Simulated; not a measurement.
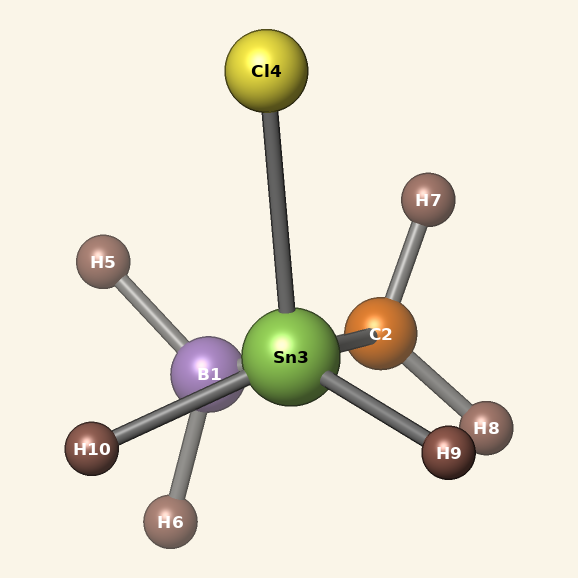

C2 lies behind Sn3. The molecule seen a little off the Sn3–C2 bond, Sn3 in front. Atoms fade into the background with distance from the viewer. The computed structure is the end point of a PBE0-D4/def2-TZVP optimisation. No frequency run is at hand to confirm it as a minimum.

What is the torsion angle Cl4–Sn3–C2–B1? The sign is positive where the front bond must turn clockwise to cover the back bond.

Answer. −104°, anticlinal. The bonds about Sn3–C2 are eclipsed.

Time and hardware: the PBE0-D4/def2-TZVP relaxation behind this (10 atoms in its input) needed 45 s of wall time on 4 threads of Arm Neoverse V1. The host was shared with other jobs. The program was a development build.
